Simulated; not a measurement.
# MgZn2O3: what a guessed cell relaxes into, part 2 of 3

Where does this trial cell of MgZn2O3 go when cell and atoms are let free?

DFT PBE, scalar-relativistic, plane waves, PAW. The steps go on from the part before.

### Step 4. A loose first relaxation

The input, input.yaml:

```yaml
crystal:
  lattice:
    - [4.33631792, 0.0, 0.0]
    - [-2.16815896, 3.75536148, 0.0]
    - [0.0, 0.0, 5.06826596]
  atoms:
    - { symbol: Mg, position: [0.0, 0.0, 0.96017363] }
    - { symbol: Zn, position: [0.33333333, 0.66666667, 0.31034068] }
    - { symbol: Zn, position: [0.66666667, 0.33333333, 0.31034068] }
    - { symbol: O, position: [0.0, 0.0, 0.39492108], spin: 1.0 }
    - { symbol: O, position: [0.33333333, 0.66666667, 0.79408483], spin: 1.0 }
    - { symbol: O, position: [0.66666667, 0.33333333, 0.79408483], spin: 1.0 }
basis:
  ecutwfc: 420
kpoints:
  mp_grid: { grid: [6, 6, 4] }
hamiltonian:
  xc: pbe
scf:
  occupations: { method: gaussian, width: 0.1 }
  lower_state_search: "off"
output:
  forces: true
  stress: true
  eigenvalues: true
  populations: true
magnetization:
  spin_polarized: true
relax:
  adjacent_minimum: "off"
  f_tol: 0.04
  max_steps: 70
  cell: { stress_tol: 0.4 }
```

On the command line:

```console
$ dft run input.yaml --threads 1 --pin off --max-ram 2560MiB --backend cpu --events-out ev --progress --plain --runs-dir out
```

The program printed:

```text
Warning: RAYON_NUM_THREADS=1 ignored (pool sized by the plan → 1); use --threads N
Engine: dft, x86_64-unknown-linux-gnu
Pseudopotentials: kind: paw
Pseudopotential: Mg, paw, valence charge 10, recommended cutoff 420 eV (normal), Mg.paw
Pseudopotential: Zn, paw, valence charge 12, recommended cutoff 420 eV (normal), Zn.paw
Pseudopotential: O, paw, valence charge 6, recommended cutoff 420 eV (normal), O.paw
Functional definition: PBE
  parameter kappa = 0.804
  parameter beta = 0.06672455060314922
  exchange = pbe_x(kappa = kappa, mu = beta*pi^2/3)
  correlation = pbe_c(beta = beta)
Crystal: 6 atoms, lattice volume = 82.534 Å³
Basis set: ecut = 420 eV, 1619 PW (Γ), exchange–correlation on 60×60×72 points (8 copies of the dense FFT grid, shifted against one another)
Bands: 34, of which v1, the nominal top of the filled ones, is band 26 counted from 1 (25 counted from 0)
Symmetry: 12 space group operations
Space group: P6mm (ITA 183), of the structure as read, at distance tolerance 4.4e-5 Å
Magnetic group: BNS 183.185 (UNI 1415), of the structure as read, at distance tolerance 4.4e-5 Å
k-points: 21 of 144 (time reversal used)
Non-local potential: Mg, projectors of the file, l = 0: 3, l = 1: 2, l = 2: 1
Non-local potential: Zn, projectors of the file, l = 0: 2, l = 1: 2, l = 2: 3, l = 3: 1
Non-local potential: O, projectors of the file, l = 0: 2, l = 1: 2, l = 2: 1
PAW form: soft (Blöchl's): semilocal exchange-correlation on the pseudo side does not see the compensation charge
PAW one-centre angular grid: Mg, 110 points (default); XC on 64 Gauss nodes
PAW one-centre angular grid: Zn, 590 points (default); XC on 64 Gauss nodes
PAW one-centre angular grid: O, 110 points (default); XC on 64 Gauss nodes
Initial density: superposition of atomic densities (chi_scale 0.1, normalization cell, long waves kept (reshape's long-wave potential 0.31 eV rms))
Starting moments: Σ|m| = 3 μB on 3 of 6 sites
Initial wavefunctions: pseudopotential atomic-orbital guess
Functional: x = pbe(κ = 0.804, μ = 0.2195149727645171), c = pbe(β = 0.06672455060314922)
SCF iter   1: F=—  HF=-10262.084701 eV  |F-HF|=—  |Δ(HF+E_count)|=         —  Δρ=8.10e-2 (↑8.10e-2 ↓7.45e-2)  dr2=2.70e1  dr2_m=3.61e-1  M=2.069 μB ∫|m|=2.221 μB  β_m=0.30  ethr=3.10e-3  ⟨swp⟩=6.5  Hψ=6348  notcnv=0  defer=1
preconditioner: auto → Kerker (q_TF=auto, 2.526 Å⁻¹)  [metal: Δε(μ)=0.034 eV  Ē_g=12.474 eV  σ=0.100 eV  W_gap=0.19  n_scr=22 (ndim 8)  ℏωp=27.1 eV  f_vac=0.000  D(μ)=2.74/eV (n_scr^D=20)]
spin=Collinear: Kerker preconditioning applied to the charge; magnetization (m = ρ↑ − ρ↓) channel mixes plain (no charge-response kernel on spin).
SCF iter   2: F=—  HF=-10259.054127 eV  |F-HF|=—  |Δ(HF+E_count)|=    3.03e0  Δρ=4.44e-2 (↑4.44e-2 ↓2.34e-2)  dr2=2.92e0  dr2_m=2.94e-1  M=1.773 μB ∫|m|=2.045 μB  β_m=0.30  ethr=3.10e-3  ⟨swp⟩=2.7  Hψ=2929  notcnv=0  defer=105
SCF iter   3: F=—  HF=-10258.732528 eV  |F-HF|=—  |Δ(HF+E_count)|=   3.22e-1  Δρ=2.25e-2 (↑2.05e-2 ↓2.25e-2)  dr2=1.16e0  dr2_m=1.92e-1  M=1.873 μB ∫|m|=2.083 μB  β_m=0.30  ethr=3.10e-3  ⟨swp⟩=2.0  Hψ=2024  notcnv=0  defer=124
SCF iter   4: F=—  HF=-10258.615394 eV  |F-HF|=—  |Δ(HF+E_count)|=   1.17e-1  Δρ=1.67e-2 (↑1.46e-2 ↓1.67e-2)  dr2=4.22e-1  dr2_m=1.30e-1  M=1.708 μB ∫|m|=1.931 μB  β_m=0.30  ethr=2.23e-3  ⟨swp⟩=2.0  Hψ=1565  notcnv=0  defer=122
SCF iter   5: F=—  HF=-10258.554135 eV  |F-HF|=—  |Δ(HF+E_count)|=   6.13e-2  Δρ=1.12e-2 (↑1.10e-2 ↓1.12e-2)  dr2=5.44e-2  dr2_m=7.81e-2  M=1.663 μB ∫|m|=1.844 μB  β_m=0.30  ethr=8.11e-4  ⟨swp⟩=2.2  Hψ=2712  notcnv=0  defer=119
SCF iter   6: F=—  HF=-10258.571634 eV  |F-HF|=—  |Δ(HF+E_count)|=   1.75e-2  Δρ=8.91e-3 (↑8.67e-3 ↓8.91e-3)  dr2=3.53e-2  dr2_m=5.07e-2  M=1.651 μB ∫|m|=1.818 μB  β_m=0.30  ethr=1.05e-4  ⟨swp⟩=1.0  Hψ=1443  notcnv=0  defer=118
SCF iter   7: F=—  HF=-10258.575631 eV  |F-HF|=—  |Δ(HF+E_count)|=   4.00e-3  Δρ=7.15e-3 (↑7.15e-3 ↓6.74e-3)  dr2=8.38e-3  dr2_m=3.34e-2  M=1.627 μB ∫|m|=1.784 μB  β_m=0.30  ethr=6.79e-5  ⟨swp⟩=2.0  Hψ=2599  notcnv=0  defer=118
SCF iter   8: F=—  HF=-10258.584061 eV  |F-HF|=—  |Δ(HF+E_count)|=   8.43e-3  Δρ=5.57e-3 (↑5.57e-3 ↓5.56e-3)  dr2=1.25e-3  dr2_m=2.29e-2  M=1.593 μB ∫|m|=1.743 μB  β_m=0.30  ethr=1.61e-5  ⟨swp⟩=2.4  Hψ=2345  notcnv=0  defer=118
Mixer restart at iter 8: flushing history
spin-set hold released at iteration 8 (site moments contracting): the magnetisation degrees of freedom join the quasi-Newton model from the next iteration; the mixer history was flushed
SCF iter   9: F=—  HF=-10258.590017 eV  |F-HF|=—  |Δ(HF+E_count)|=   5.96e-3  Δρ=4.61e-3 (↑4.61e-3 ↓4.56e-3)  dr2=9.06e-4  dr2_m=1.56e-2  M=1.577 μB ∫|m|=1.720 μB  β_m=0.47  ethr=2.41e-6  ⟨swp⟩=2.1  Hψ=2223  notcnv=0  defer=118
SCF iter  10: F=—  HF=-10258.600845 eV  |F-HF|=—  |Δ(HF+E_count)|=   1.08e-2  Δρ=1.58e-3 (↑1.58e-3 ↓1.49e-3)  dr2=6.83e-4  dr2_m=1.68e-3  M=1.513 μB ∫|m|=1.647 μB  β_m=0.77  ethr=1.74e-6  ⟨swp⟩=2.4  Hψ=2433  notcnv=0  defer=118
SCF iter  11: F=—  HF=-10258.601847 eV  |F-HF|=—  |Δ(HF+E_count)|=   1.00e-3  Δρ=6.30e-4 (↑4.33e-4 ↓6.30e-4)  dr2=7.40e-4  dr2_m=2.57e-5  M=1.498 μB ∫|m|=1.647 μB  β_m=0.70  ethr=1.31e-6  ⟨swp⟩=2.0  Hψ=2484  notcnv=0  defer=117
SCF iter  12: F=—  HF=-10258.601824 eV  |F-HF|=—  |Δ(HF+E_count)|=   2.25e-5  Δρ=2.96e-4 (↑2.96e-4 ↓2.93e-4)  dr2=3.90e-4  dr2_m=1.78e-5  M=1.488 μB ∫|m|=1.639 μB  β_m=0.71  ethr=1.31e-6  ⟨swp⟩=2.0  Hψ=1958  notcnv=0  defer=116
SCF iter  13: F=—  HF=-10258.601808 eV  |F-HF|=—  |Δ(HF+E_count)|=   1.64e-5  Δρ=1.44e-4 (↑1.21e-4 ↓1.44e-4)  dr2=1.01e-4  dr2_m=2.44e-6  M=1.491 μB ∫|m|=1.642 μB  β_m=0.71  ethr=7.49e-7  ⟨swp⟩=1.1  Hψ=1331  notcnv=0  defer=116
SCF iter  14: F=—  HF=-10258.601800 eV  |F-HF|=—  |Δ(HF+E_count)|=   7.33e-6  Δρ=5.73e-5 (↑5.73e-5 ↓5.51e-5)  dr2=9.67e-6  dr2_m=9.19e-7  M=1.494 μB ∫|m|=1.645 μB  β_m=0.72  ethr=1.94e-7  ⟨swp⟩=1.3  Hψ=1332  notcnv=0  defer=116
SCF iter  15: F=—  HF=-10258.601811 eV  |F-HF|=—  |Δ(HF+E_count)|=   1.07e-5  Δρ=2.97e-5 (↑2.85e-5 ↓2.97e-5)  dr2=8.53e-7  dr2_m=5.37e-7  M=1.496 μB ∫|m|=1.646 μB  β_m=0.86  ethr=1.86e-8  ⟨swp⟩=2.0  Hψ=2279  notcnv=0  defer=116
SCF iter  16: F=—  HF=-10258.601812 eV  |F-HF|=—  |Δ(HF+E_count)|=   7.36e-7  Δρ=2.51e-5 (↑1.57e-5 ↓2.51e-5)  dr2=9.84e-7  dr2_m=1.09e-7  M=1.497 μB ∫|m|=1.647 μB  β_m=0.86  ethr=1.64e-9  ⟨swp⟩=2.0  Hψ=2204  notcnv=0  defer=116
SCF iter  17: F=—  HF=-10258.601811 eV  |F-HF|=—  |Δ(HF+E_count)|=   3.68e-7  Δρ=1.11e-5 (↑6.54e-6 ↓1.11e-5)  dr2=2.76e-7  dr2_m=1.27e-8  M=1.497 μB ∫|m|=1.647 μB  β_m=0.89  ethr=1.64e-9  ⟨swp⟩=2.0  Hψ=1999  notcnv=0  defer=116
iter 18 did not close the SCF: its close was put off until two iterations running show no level that it waits for move by more than its bar (scf_convergence_deferred on its scf_iter line)
SCF iter  18: F=-10258.601811 eV  HF=-10258.601811 eV  |F-HF|=1.71e-8  |Δ(HF+E_count)|=   1.71e-8  Δρ=2.27e-6 (↑1.44e-6 ↓2.27e-6)  dr2=2.42e-8  dr2_m=9.03e-10  M=1.497 μB ∫|m|=1.647 μB  β_m=0.94  ethr=1.92e-10  ⟨swp⟩=9.4  Hψ=5580  notcnv=0
iter 19 did not close the SCF: its close was put off until two iterations running show no level that it waits for move by more than its bar (scf_convergence_deferred on its scf_iter line)
SCF iter  19: F=-10258.601811 eV  HF=-10258.601811 eV  |F-HF|=8.62e-10  |Δ(HF+E_count)|=   1.40e-9  Δρ=8.92e-7 (↑8.92e-7 ↓8.49e-7)  dr2=2.79e-9  dr2_m=2.22e-10  M=1.497 μB ∫|m|=1.647 μB  β_m=0.97  ethr=4.66e-11  ⟨swp⟩=1.5  Hψ=3947  notcnv=0
SCF iter  20: F=-10258.601811 eV  HF=-10258.601811 eV  |F-HF|=3.58e-10  |Δ(HF+E_count)|=  3.04e-10  Δρ=4.93e-7 (↑3.30e-7 ↓4.93e-7)  dr2=5.27e-10  dr2_m=4.49e-11  M=1.497 μB ∫|m|=1.647 μB  ethr=5.36e-12  ⟨swp⟩=1.0  Hψ=3884  notcnv=0
SCF 1 converged in 20 iterations: F = -10258.601811 eV  dr2 = 5.27e-10
relax step   1: F+E_penalty+E_count = -10258.60181142 eV  Δ(F+E_penalty+E_count) = +0.000e0 eV  max|allowed force component| = 2.380e0 eV/Å  Δτ_max = 0.0000 Å  P = -13.478 GPa  Ω = 82.534 Å³  (20 SCF iters, dr2 threshold 1.00e-7 eV, accepted)
[... from here on, the SCF cycles and remarks between the steps are left out ...]
relax step   2: F+E_penalty+E_count = -10260.28925167 eV  Δ(F+E_penalty+E_count) = -1.687e0 eV  max|allowed force component| = 1.660e0 eV/Å  Δτ_max = 0.1911 Å  P = -13.062 GPa  Ω = 77.442 Å³  energy of the carried Pulay correction = +1.618e-2 eV  (12 SCF iters, dr2 threshold 6.00e-7 eV, accepted)
relax step   3: F+E_penalty+E_count = -10261.31502821 eV  Δ(F+E_penalty+E_count) = -1.026e0 eV  max|allowed force component| = 1.534e0 eV/Å  Δτ_max = 0.1077 Å  P = -10.280 GPa  Ω = 72.396 Å³  energy of the carried Pulay correction = +3.327e-2 eV  (12 SCF iters, dr2 threshold 6.00e-7 eV, accepted)
relax step   4: F+E_penalty+E_count = -10262.14181928 eV  Δ(F+E_penalty+E_count) = -8.268e-1 eV  max|allowed force component| = 1.463e0 eV/Å  Δτ_max = 0.0929 Å  P = -7.149 GPa  Ω = 68.244 Å³  energy of the carried Pulay correction = +4.819e-2 eV  (12 SCF iters, dr2 threshold 6.00e-7 eV, accepted)
relax step   5: F+E_penalty+E_count = -10262.90289185 eV  Δ(F+E_penalty+E_count) = -7.611e-1 eV  max|allowed force component| = 1.148e0 eV/Å  Δτ_max = 0.0803 Å  P = -2.753 GPa  Ω = 64.978 Å³  energy of the carried Pulay correction = +6.052e-2 eV  (12 SCF iters, dr2 threshold 6.00e-7 eV, accepted)
relax step   6: F+E_penalty+E_count = -10263.52847610 eV  Δ(F+E_penalty+E_count) = -6.256e-1 eV  max|allowed force component| = 5.587e-1 eV/Å  Δτ_max = 0.0663 Å  P = +4.846 GPa  Ω = 62.567 Å³  energy of the carried Pulay correction = +6.998e-2 eV  (12 SCF iters, dr2 threshold 6.00e-7 eV, accepted)
relax step   7: F+E_penalty+E_count = -10263.86596807 eV  Δ(F+E_penalty+E_count) = -3.375e-1 eV  max|allowed force component| = 5.070e-2 eV/Å  Δτ_max = 0.0571 Å  P = +2.908 GPa  Ω = 66.792 Å³  energy of the carried Pulay correction = +5.361e-2 eV  (11 SCF iters, dr2 threshold 6.00e-7 eV, accepted)
relax step   8: F+E_penalty+E_count = -10263.89522766 eV  Δ(F+E_penalty+E_count) = -2.926e-2 eV  max|allowed force component| = 9.296e-3 eV/Å  Δτ_max = 0.0051 Å  P = -0.423 GPa  Ω = 69.901 Å³  energy of the carried Pulay correction = +4.214e-2 eV  (11 SCF iters, dr2 threshold 6.00e-7 eV, accepted)
relax step   9: F+E_penalty+E_count = -10263.89594353 eV  Δ(F+E_penalty+E_count) = -7.159e-4 eV  max|allowed force component| = 1.460e-3 eV/Å  Δτ_max = 0.0016 Å  P = -0.095 GPa  Ω = 70.072 Å³  energy of the carried Pulay correction = +4.152e-2 eV  (8 SCF iters, dr2 threshold 6.00e-7 eV, accepted)
relax step  10: F+E_penalty+E_count = -10263.94421666 eV  Δ(F+E_penalty+E_count) = -4.827e-2 eV  max|allowed force component| = 1.456e-3 eV/Å  Δτ_max = 0.0000 Å  P = +0.774 GPa  Ω = 70.072 Å³  stress off target by 1.49e0 GPa  SCF on the basis re-selected at this cell (its energy is not comparable with the rows above)  (8 SCF iters)
relax step  11: F+E_penalty+E_count = -10263.94859572 eV  Δ(F+E_penalty+E_count) = -4.379e-3 eV  max|allowed force component| = 7.631e-4 eV/Å  Δτ_max = 0.0002 Å  P = +0.208 GPa  Ω = 71.591 Å³  energy of the carried Pulay correction = -6.188e-3 eV  (9 SCF iters, dr2 threshold 6.00e-7 eV, accepted)
relax step  12: F+E_penalty+E_count = -10263.95612199 eV  Δ(F+E_penalty+E_count) = -7.526e-3 eV  max|allowed force component| = 7.631e-4 eV/Å  Δτ_max = 0.0000 Å  P = +0.348 GPa  Ω = 71.591 Å³  stress off target by 4.66e-1 GPa  SCF on the basis re-selected at this cell (its energy is not comparable with the rows above)  (5 SCF iters)
relax step  13: F+E_penalty+E_count = -10263.95469743 eV  Δ(F+E_penalty+E_count) = +1.425e-3 eV  max|allowed force component| = 1.038e-3 eV/Å  Δτ_max = 0.0001 Å  P = +0.028 GPa  Ω = 72.232 Å³  energy of the carried Pulay correction = -2.482e-3 eV  (8 SCF iters, dr2 threshold 5.42e-7 eV, accepted)
relax step  14: F+E_penalty+E_count = -10263.95713122 eV  Δ(F+E_penalty+E_count) = -2.434e-3 eV  max|allowed force component| = 1.038e-3 eV/Å  Δτ_max = 0.0000 Å  P = +0.051 GPa  Ω = 72.232 Å³  stress off target by 6.80e-2 GPa  SCF on the basis re-selected at this cell (its energy is not comparable with the rows above)  (4 SCF iters)
basis re-selected at this cell: Δ(F+E_penalty+E_count) = -2.434e-3 eV, ΔP = +0.023 GPa vs the last step (what re-selecting the basis moved, of the pressure what is left beyond the Pulay correction that the steps carried, after the strain that the cell walked since its last selection, with what the two solves' SCF thresholds leave and, on support functions, any second-order correction that the steps lacked; it is no measure of the basis error at this ecutwfc). This SCF's stress stands 6.80e-2 GPa from its target on what of the cell is left free (relax.cell.stress_tol is 4.00e-1 GPa) and its largest allowed force component is 1.04e-3 eV/Å (relax.f_tol is 4.00e-2 eV/Å): within both
SCF converged after 4 iterations
Magnetization: -0.0000 μB (26.0000 up, 26.0000 down)
Absolute magnetization: 0.0000 μB (∫|ρ↑−ρ↓|, with the PAW one-centre terms)
Spin contamination: 0.0000 ħ² per cell (⟨S²⟩ above its minimum at these occupations)
Per-site moments (μB) at R_I (Å): [(1.434851999748482e-9, 0.757977727060413), (-4.138056276204519e-9, 0.7579612475868845), (-4.138056050106021e-9, 0.7579612475868845), (8.35791884982791e-8, 0.757977727060413), (-2.099250954585165e-7, 0.7579612475868845), (-2.0992509537240118e-7, 0.7579612475868845)]
Free energy (F): -10263.957131 eV
Harris-Foulkes:  -10263.957131 eV  (|F-HF|=1.21e-9)
Internal energy: -10263.955576 eV  (E = F + TS)
E sigma→0 (E₀):  -10263.956353 eV
Entropy (-TS):   -0.001555 eV (-0.259 meV/atom)
Fermi energy:    7.189448 eV
--- Per-component energies (eV) ---
  E_band       = -297.984946
  E_kinetic    = 860.134877
  E_local      = -5723.833202  (includes V_loc(G=0)·N_el)
  E_nonlocal   = 1469.620818
  E_hartree    = 2223.175802
  E_xc         = -523.425282
  E_vxc        = -422.107707  (∫ρ·V_xc dr)
  E_paw        = -4422.107864  (= ΣΔE_a)
  E_vpaw       = -928.153999  (= ΣTr[D̂ρ^β])
  E_aug_tail   = 0.006531  (compensation charges beyond the density's cutoff)
  E_ewald      = -4147.527255
  E_smearing   = -0.001555  (= −TS)
  E_closure    = -0.000000  (closes the sum)
  Σ components = -10263.957131   (vs F -10263.957131, Δ=0.00e0)
--- Forces (eV/Å), atoms counted from 1 ---
  atom   1  Mg    -0.00000000    -0.00000000    -0.00001925
  atom   2  Zn    -0.00000000    -0.00000000    -0.00097091
  atom   3  Zn     0.00000000     0.00000000    -0.00097091
  atom   4  O     -0.00000000    -0.00000000    -0.00003787
  atom   5  O      0.00000000    -0.00000000     0.00105760
  atom   6  O      0.00000000     0.00000000     0.00105760
  max |Σ_I F_I| component: 1.16e-4 eV/Å
--- Stress (GPa, compression-positive) ---
        0.068003       0.000000       0.000000
        0.000000       0.068003      -0.000000
        0.000000      -0.000000       0.015875
  P = ⅓ Tr σ = 0.0506 GPa (0.506 kbar)
--- Band table (eV; the first three rows and the last of 42) ---
  k-point 0 ↑: bands = ["-66.5794", "-33.3885", "-33.3885", "-33.2463", "-10.7947", "-9.7954", "-9.6447", "0.5829", "0.5829", "0.5945", "0.5945", "0.7822", "0.7822", "0.8094", "1.0043", "1.0043", "1.7506", "2.6758", "3.8022", "3.9709", "3.9709", "4.4049", "4.4049", "4.7130", "6.4650", "6.5275", "6.5275", "12.7396", "12.7396", "13.6031", "13.9560", "16.2672", "16.2672", "19.1357"]
[... 3 lines left out ...]
--- Relaxed structure (11 steps of the walk, 11 accepted, 3 SCFs on fresh bases) ---
  F+E_penalty+E_count = -10263.95713122 eV   max|allowed force component| = 1.038e-3 eV/Å   (the final SCF, on the basis selected at the relaxed cell)
  cell:  # Å, volume = 72.2325 Å³
    - [4.763975659409046, 0.0, 1.2887618242735662e-34]
    - [-2.381987829704523, 4.125723944058957, -3.4130022560089943e-34]
    - [1.5062981550095813e-34, -3.7365535628144646e-34, 3.6750449540648646]
  atoms:
    - { symbol: Mg, position: [-3.408516801187037e-37, -2.3505537247479018e-35, 0.8439927639681302] }
    - { symbol: Zn, position: [0.3333333333333333, 0.6666666666666666, 0.3439956316628284] }
    - { symbol: Zn, position: [0.6666666666666666, 0.3333333333333333, 0.3439956316628284] }
    - { symbol: O, position: [1.3339208144386453e-35, 1.495806915748667e-35, 0.343992569559152] }
    - { symbol: O, position: [0.3333333333333333, 0.6666666666666666, 0.8439845665735304] }
    - { symbol: O, position: [0.6666666666666666, 0.3333333333333333, 0.8439845665735304] }
--- Löwdin populations: 6 sites ---
  site symbol       q [e]    m [muB]
     0     Mg      8.4690     0.0000
     1     Zn     10.6752     0.0000
     2     Zn     10.6752     0.0000
     3      O      7.3135     0.0000
     4      O      7.1735    -0.0000
     5      O      7.1735    -0.0000
  spilling = 0.010002 (of n_electrons = 52.000000)
```

It took 5 min on 1 thread of AMD EPYC 7R43 (Zen 3), shared host; peak memory 0.44 GiB.

Step by step:

```csv
step,energy from step 1 (eV/cell),largest force component (eV/Å),pressure (GPa),volume (Å³)
1,0.0000,2.3797,-13.48,82.53
2,-1.6874,1.6602,-13.06,77.44
3,-2.7132,1.5339,-10.28,72.40
4,-3.5400,1.4632,-7.15,68.24
5,-4.3011,1.1484,-2.75,64.98
6,-4.9267,0.5587,4.85,62.57
7,-5.2642,0.0507,2.91,66.79
8,-5.2934,0.0093,-0.42,69.90
9,-5.2941,0.0015,-0.10,70.07
10,-5.3424,0.0015,0.77,70.07
11,-5.3468,0.0008,0.21,71.59
12,-5.3543,0.0008,0.35,71.59
13,-5.3529,0.0010,0.03,72.23
14,-5.3553,0.0010,0.05,72.23
```

Step 1 is the start. Steps 10, 12, 14 each repeat the geometry before them on a plane-wave basis chosen anew, so the energy can jump there without any move. The walk judges its steps with a correction for the finite basis (Pulay term) that this column leaves out, so accepted steps can climb here and lower ones be refused.

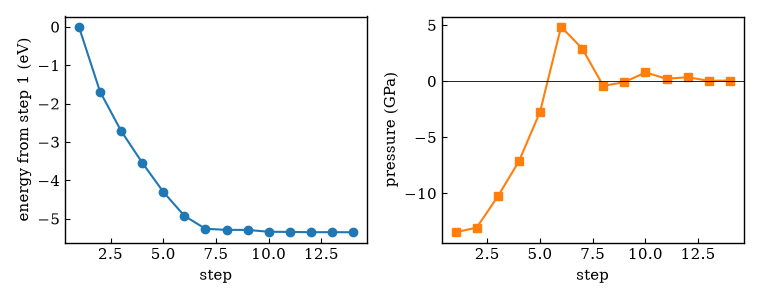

Energy and pressure along the relaxation.

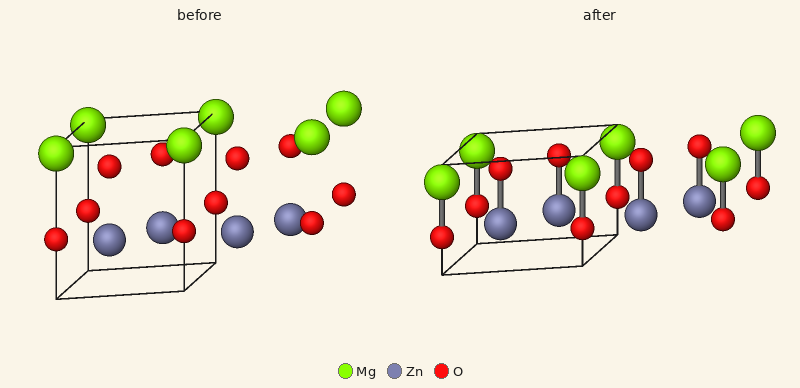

The structure before (left) and after (right) the relaxation, drawn at the same scale.

|  | before | after | change |
| --- | --- | --- | --- |
| a (Å) | 4.336 | 4.764 | +9.9 % |
| b (Å) | 4.336 | 4.764 | +9.9 % |
| c (Å) | 5.068 | 3.675 | -27.5 % |
| volume (Å³/atom) | 13.76 | 12.04 | -12.5 % |
| shortest distance (Å) | 2.203 | 1.837 | -16.6 % |
| space group (0.01 Å) | P6mm | P6/mmm | changed |

Per atom:

| atom | Löwdin electrons |
| --- | --- |
| Mg1 | 8.47 |
| Zn2 | 10.68 |
| Zn3 | 10.68 |
| O4 | 7.31 |
| O5 | 7.17 |
| O6 | 7.17 |

The Löwdin counts miss 0.52 of the 52 electrons, which the atomic orbitals do not span, so they are no charges.

(Continued in part 3 of 3.)
